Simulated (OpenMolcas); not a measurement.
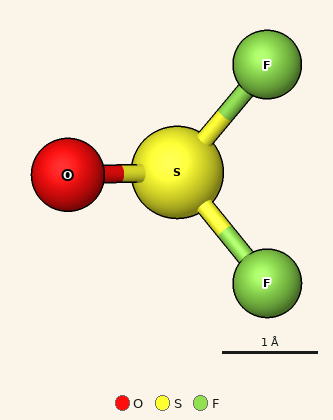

The structure as given in the input (ball-and-stick view, seen on its broad side).

## Run report: SOF2, single-point calculation (part 1 of 2)

SOF2, SMILES O=S(F)F, computed with RASPT2/ANO-S-VTZP (OpenMolcas 26.06).

The geometry comes from this level: PBE0-D4/def2-TZVP.

### The program's output
```
--- Start Module: gateway ---

                                              &GATEWAY

                       available to each process: 1.9 GB of memory, 1 thread

++    Symmetry information:
      ---------------------

                    Character Table for C1

                             E
                    a        1  x, y, xy, Rz, z, xz, Ry, yz, Rx, I
--

++    Basis set information:
      ----------------------

      Basis set label: O.ANO-S...4S3P2D.

      Electronic valence basis set:
      ------------------
      Associated Effective Charge   8.000000 au
      Associated Actual Charge      8.000000 au
      Nuclear Model: Point charge

      Shell  nPrim  nBasis  Cartesian Spherical Contaminant
         s      10       4        X
         p       6       3        X
         d       3       2                 X

      Basis set label: S.ANO-S...5S4P2D.

      Electronic valence basis set:
      ------------------
      Associated Effective Charge  16.000000 au
      Associated Actual Charge     16.000000 au
      Nuclear Model: Point charge

      Shell  nPrim  nBasis  Cartesian Spherical Contaminant
         s      13       5        X
         p      10       4        X
         d       4       2                 X

      Basis set label: F.ANO-S...4S3P2D.

      Electronic valence basis set:
      ------------------
      Associated Effective Charge   9.000000 au
      Associated Actual Charge      9.000000 au
      Nuclear Model: Point charge

      Shell  nPrim  nBasis  Cartesian Spherical Contaminant
         s      10       4        X
         p       6       3        X
         d       3       2                 X
--

++    Molecular structure info:
      -------------------------

                    ************************************************
                    **** Cartesian Coordinates / bohr, angstrom ****
                    ************************************************

     Center  Label                x              y              z                     x              y              z
        1      O1               1.761981       0.125856      -1.923363              0.932400       0.066600      -1.017800
        2      S2              -0.285916      -0.805401      -0.464306             -0.151300      -0.426200      -0.245700
        3      F3              -2.124808       1.519718       0.000756             -1.124400       0.804200       0.000400
        4      F4               0.648743      -0.840172       2.386913              0.343300      -0.444600       1.263100

                    ***************************************
                    *    InterNuclear Distances / bohr    *
                    ***************************************

               1 O1            2 S2            3 F3            4 F4
    1 O1       0.000000
    2 S2       2.681411        0.000000
    3 F3       4.555460        3.000664        0.000000
    4 F4       4.555325        3.000707        4.353781        0.000000

                    *******************************************
                    *    InterNuclear Distances / angstrom    *
                    *******************************************

               1 O1            2 S2            3 F3            4 F4
    1 O1       0.000000
    2 S2       1.418942        0.000000
    3 F3       2.410645        1.587883        0.000000
    4 F4       2.410574        1.587906        2.303922        0.000000
--

            Nuclear Potential Energy            193.92951709 au

--- Stop Module: gateway /rc=_RC_ALL_IS_WELL_ ---

--- Start Module: seward ---

                                              &SEWARD

                       available to each process: 1.9 GB of memory, 1 thread

               SEWARD will generate:
                  Multipole Moment integrals up to order  2
                  Kinetic Energy integrals
                  Nuclear Attraction integrals (point charge)
                  One-Electron Hamiltonian integrals
                  Velocity integrals
                  Orbital angular momentum around ( -0.1047  -0.1259  -0.0029 )
                  Velocity quadrupole around ( -0.1047  -0.1259  -0.0029 )
                  RI decomposed two-electron repulsion integrals stored Cholesky style
                   - acCD auxiliary basis
                   - CD Threshold:   1.00E-04

                   Integrals are discarded if absolute value <: 1.00E-14
                   Integral cutoff threshold is set to       <: 1.00E-16

            Nuclear Potential Energy            193.92951709 au

      Basis set specifications :
      Symmetry species         a
      Basis functions           96

--- Stop Module: seward /rc=_RC_ALL_IS_WELL_ ---

--- Start Module: rasscf ---

                                              &RASSCF

                       available to each process: 1.9 GB of memory, 1 thread

      Header of the ONEINT file:
      --------------------------

      OrdInt status: non-squared

      Cartesian coordinates in angstrom:
      -----------------------------------------------------
      No.  Label        X            Y            Z
      -----------------------------------------------------
       1   O1         0.93240000   0.06660000  -1.01780000
       2   S2        -0.15130000  -0.42620000  -0.24570000
       3   F3        -1.12440000   0.80420000   0.00040000
       4   F4         0.34330000  -0.44460000   1.26310000
      -----------------------------------------------------
      Nuclear repulsion energy =  193.92951709

++    Wave function specifications:
      -----------------------------

      Number of closed shell electrons          34
      Number of electrons in active shells       8
      Max number of holes in RAS1 space          2
      Max nr of electrons in RAS3 space          2
      Number of inactive orbitals               17
      Number of active orbitals                  7
      Number of secondary orbitals              72
      Spin quantum number                      0.0
      State symmetry                             1
--

++    Orbital specifications:
      -----------------------

      Symmetry species                           1
                                                 a
      Frozen orbitals                            0
      Inactive orbitals                         17
      Active orbitals                            7
      RAS1 orbitals                              3
      RAS2 orbitals                              3
      RAS3 orbitals                              1
      Secondary orbitals                        72
      Deleted orbitals                           0
      Number of basis functions                 96
--

++    CI expansion specifications:
      ----------------------------

      Number of CSFs                           235
      Number of spin combinations              301
      Number of determinants                   580
      Number of root(s) required                 1
      Root chosen for geometry opt.              1
      CI root used                               1

      highest root included in the CI            1
      max. size of the explicit Hamiltonian    200
--

++    Optimization specifications:
      ----------------------------

      RASSCF algorithm: LK RI/DF
      Maximum number of macro iterations       200
      Maximum number of SX iterations          100
      Threshold for RASSCF energy            1.000E-08
      Threshold for max MO rotation          1.000E-01
      Threshold for max BLB element          1.000E-04
      Level shift parameter                  5.000E-01
      Make Quasi-Newton update
--

      The MO-coefficients are taken from the file:
      step2.RasOrb
      Title: RASSCF average (pseudo-natural) orbitals

      Total molecular charge    0.00

      ************************************************************************************************************************
      *                                            Wave function control section                                             *
      ************************************************************************************************************************

                                         RASSCF iterations: Energy and convergence statistics
                                         ----------------------------------------------------

          iter iter root      energy       change     param      element    value   shift minimum  type update hh:mm:ss
 Nr of preliminary CI iterations:   3
        1   1    8    1  -671.43194027    0.00E+00   3.58E-03   19  23 1 -3.05E-03*  0.72   0.00    SX    NO    0:00:00
        2   1    7    1  -671.43197315   -3.29E-05* -1.39E-03   21  24 1  1.50E-03*  0.71   0.00    SX    NO    0:00:00
        3   1    7    1  -671.43198089   -7.75E-06* -7.77E-04   19  23 1 -8.58E-04*  0.71   0.00    SX    NO    0:00:00
        4   3    8    1  -671.43199268   -1.18E-05* -9.58E-04   19  23 1 -2.69E-03*  0.72   0.00    SX    NO    0:00:00
        5   3    8    1  -671.43200248   -9.80E-06*  5.42E-03   19  23 1 -2.56E-03*  0.72   2.50    QN   YES    0:00:00
        6   3    8    1  -671.43204311   -4.06E-05*  3.51E-03   19  23 1 -1.72E-03*  0.72   1.46    QN   YES    0:00:00
        7   3    8    1  -671.43205805   -1.49E-05*  5.16E-03   19  23 1 -1.26E-03*  0.71   2.50    LS   YES    0:00:00
        8   3    8    1  -671.43205928   -1.23E-06*  2.53E-03    4  78 1  2.90E-03*  0.70   0.48    QN   YES    0:00:00
        9   4    8    1  -671.43208150   -2.22E-05*  7.03E-03    4  78 1  2.45E-03*  0.70   1.89    QN   YES    0:00:00
       10   3    8    1  -671.43210325   -2.17E-05*  2.28E-03    4  78 1 -4.74E-03*  0.69   0.75    QN   YES    0:00:00
       11   3    7    1  -671.43211137   -8.12E-06*  3.37E-03    4  78 1 -8.14E-04*  0.68   2.50    LS   YES    0:00:00
       12   3    8    1  -671.43209882    1.25E-05*  2.09E-03    4  78 1  4.25E-03*  0.67   0.11    LS   YES    0:00:00
       13   3    7    1  -671.43211005   -1.12E-05* -1.69E-03    4  78 1  2.36E-03*  0.68   1.61    QN   YES    0:00:00
       14   3    7    1  -671.43211042   -3.72E-07* -8.92E-04    4  78 1 -2.00E-03*  0.68   0.47    LS   YES    0:00:00
       15   3    7    1  -671.43211255   -2.13E-06* -1.50E-03   20  29 1 -4.82E-04*  0.68   0.99    QN   YES    0:00:00
       16   3    7    1  -671.43211360   -1.05E-06* -1.45E-03   20  29 1 -2.45E-04*  0.68   1.97    LS   YES    0:00:00
       17   3    6    1  -671.43211408   -4.84E-07*  1.67E-03   17  23 1 -1.14E-04*  0.68   1.33    QN   YES    0:00:00
       18   3    6    1  -671.43211433   -2.49E-07*  2.02E-03   19  24 1  8.35E-05   0.68   1.50    QN   YES    0:00:00
       19   3    6    1  -671.43211451   -1.81E-07*  1.60E-03    4  78 1 -1.12E-04*  0.68   1.24    QN   YES    0:00:00
       20   3    6    1  -671.43211462   -1.11E-07*  4.11E-03   19  24 1  7.20E-05   0.68   2.50    QN   YES    0:00:00
       21   3    6    1  -671.43211483   -2.06E-07*  5.51E-03   17  23 1  1.07E-04*  0.68   1.68    QN   YES    0:00:00
       22   3    7    1  -671.43211507   -2.40E-07*  1.11E-02   17  23 1  1.50E-04*  0.68   2.43    QN   YES    0:00:00
       23   4    7    1  -671.43211547   -4.05E-07*  1.31E-02    4  78 1  1.82E-04*  0.68   1.89    QN   YES    0:00:00
       24   4    7    1  -671.43211589   -4.22E-07*  1.42E-02   20  29 1 -1.58E-04*  0.68   1.86    QN   YES    0:00:00
       25   4    6    1  -671.43211631   -4.14E-07*  1.22E-02   20  29 1 -9.82E-05   0.67   1.67    QN   YES    0:00:00
       26   4    6    1  -671.43211666   -3.50E-07*  1.53E-02   18  21 1 -6.61E-05   0.67   1.86    QN   YES    0:00:00
       27   4    7    1  -671.43211711   -4.48E-07*  2.92E-02    4  78 1 -1.62E-04*  0.67   2.13    QN   YES    0:00:00
       28   4    7    1  -671.43211796   -8.51E-07*  7.19E-02    4  78 1 -2.70E-04*  0.67   2.42    QN   YES    0:00:00
       29   5    8    1  -671.43212005   -2.09E-06*  1.67E-01*  20  29 1  4.72E-04*  0.66   2.25    QN   YES    0:00:00
       30   5    8    1  -671.43212455   -4.51E-06*  1.73E-01*  20  29 1  8.86E-04*  0.64   1.37    QN   YES    0:00:00
       31   5    8    1  -671.43212931   -4.76E-06*  1.26E-01*  20  29 1  1.21E-03*  0.60   1.20    QN   YES    0:00:00
       32   4    8    1  -671.43213858   -9.27E-06*  2.00E-01*  20  29 1  1.29E-03*  0.57   2.50    QN   YES    0:00:00
       33   5    9    1  -671.43216281   -2.42E-05*  7.77E-02   19  24 1 -1.16E-03*  0.51   1.72    QN   YES    0:00:00
       34   4    8    1  -671.43218333   -2.05E-05* -6.27E-02   19  24 1 -1.09E-03*  0.49   1.82    QN   YES    0:00:00
       35   4    8    1  -671.43219505   -1.17E-05*  2.21E-02   19  24 1 -1.10E-03*  0.48   1.52    QN   YES    0:00:00
       36   3    8    1  -671.43220084   -5.79E-06* -3.15E-02   19  24 1 -1.02E-03*  0.48   1.21    QN   YES    0:00:00
       37   4    8    1  -671.43220315   -2.31E-06* -8.08E-03   19  24 1 -1.02E-03*  0.48   1.84    QN   YES    0:00:00
       38   4    8    1  -671.43220550   -2.35E-06* -2.17E-02   19  24 1 -9.53E-04*  0.48   1.50    QN   YES    0:00:00
       39   4    8    1  -671.43220756   -2.06E-06* -3.06E-02   19  24 1 -9.10E-04*  0.48   2.50    LS   YES    0:00:00
       40   4    8    1  -671.43220840   -8.38E-07* -2.07E-03   19  24 1 -8.47E-04*  0.48   0.87    QN   YES    0:00:00
       41   3    8    1  -671.43221123   -2.83E-06* -6.60E-02   19  24 1 -7.95E-04*  0.48   2.50    QN   YES    0:00:00
       42   4    8    1  -671.43222211   -1.09E-05* -3.12E-02    4  53 1  1.57E-03*  0.49   0.97    QN   YES    0:00:00
       43   4    8    1  -671.43222436   -2.25E-06* -4.27E-02    4  78 1  7.59E-04*  0.49   2.50    LS   YES    0:00:00
       44   4    8    1  -671.43221865    5.71E-06* -2.67E-02   17  45 1  7.83E-04*  0.49   0.06    LS   YES    0:00:00
       45   4    8    1  -671.43222341   -4.77E-06* -7.31E-02   17  45 1  9.06E-04*  0.49   1.79    QN   YES    0:00:00
       46   4    8    1  -671.43219982    2.36E-05* -3.94E-02    4  53 1  2.51E-03*  0.48   0.16    LS   YES    0:00:00
       47   4    8    1  -671.43222176   -2.19E-05* -6.71E-02    4  53 1  1.81E-03*  0.49   1.61    QN   YES    0:00:00
       48   4    8    1  -671.43221216    9.60E-06* -3.12E-02    4  53 1 -1.83E-03*  0.49   0.29    LS   YES    0:00:00
       49   4    8    1  -671.43222390   -1.17E-05* -2.01E-02   17  45 1  9.97E-04*  0.49   1.44    QN   YES    0:00:00
       50   4    8    1  -671.43222129    2.61E-06* -9.13E-03    4  53 1  1.18E-03*  0.49   0.34    LS   YES    0:00:00
       51   4    8    1  -671.43222521   -3.92E-06* -1.36E-02    4  53 1  6.10E-04*  0.49   1.40    QN   YES    0:00:00
       52   4    7    1  -671.43222566   -4.45E-07* -5.81E-03    4  53 1 -3.24E-04*  0.49   0.57    LS   YES    0:00:00
       53   4    7    1  -671.43222587   -2.20E-07* -3.94E-03    4  78 1  2.15E-04*  0.49   0.99    QN   YES    0:00:00
       54   4    7    1  -671.43222635   -4.74E-07* -1.24E-02   19  24 1 -1.61E-04*  0.49   1.94    QN   YES    0:00:00
       55   4    7    1  -671.43222650   -1.51E-07* -5.07E-03    4  78 1 -2.27E-04*  0.49   0.59    LS   YES    0:00:00
       56   4    7    1  -671.43222660   -1.03E-07* -3.87E-03    4  81 1  1.87E-04*  0.49   1.05    QN   YES    0:00:00
       57   3    7    1  -671.43222655    5.29E-08* -1.76E-03    4  81 1 -1.33E-04*  0.49   0.35    LS   YES    0:00:00
       58   3    7    1  -671.43222663   -8.04E-08* -4.98E-03   20  22 1  1.28E-04*  0.49   1.38    QN   YES    0:00:00
       59   4    7    1  -671.43222675   -1.21E-07* -7.35E-03   20  22 1  1.47E-04*  0.49   2.50    LS   YES    0:00:00
       60   4    7    1  -671.43222671    4.34E-08* -3.56E-03   20  22 1  1.76E-04*  0.49   0.30    LS   YES    0:00:00
       61   3    7    1  -671.43222676   -5.40E-08* -1.10E-02   20  22 1  1.62E-04*  0.49   1.41    QN   YES    0:00:00
       62   4    7    1  -671.43222632    4.45E-07* -6.43E-03   19  24 1 -1.58E-04*  0.49   0.15    LS   YES    0:00:00
       63   4    7    1  -671.43222674   -4.26E-07* -1.28E-02    4  53 1  1.90E-04*  0.49   1.55    QN   YES    0:00:00
       64   4    7    1  -671.43222640    3.40E-07* -6.76E-03    4  53 1 -1.99E-04*  0.49   0.23    LS   YES    0:00:00
       65   4    7    1  -671.43222676   -3.57E-07* -6.67E-03   17  45 1  1.70E-04*  0.49   1.49    QN   YES    0:00:00
       66   4    7    1  -671.43222654    2.24E-07* -3.38E-03    4  81 1 -1.96E-04*  0.49   0.27    LS   YES    0:00:00
```

The OpenMolcas run behind this (4 atoms in its input) took 24 s of wall time on one thread of Intel Xeon 6975P-C (Granite Rapids). Command: `pymolcas step11.input > step11.log`. The host was shared, so the time is rough.
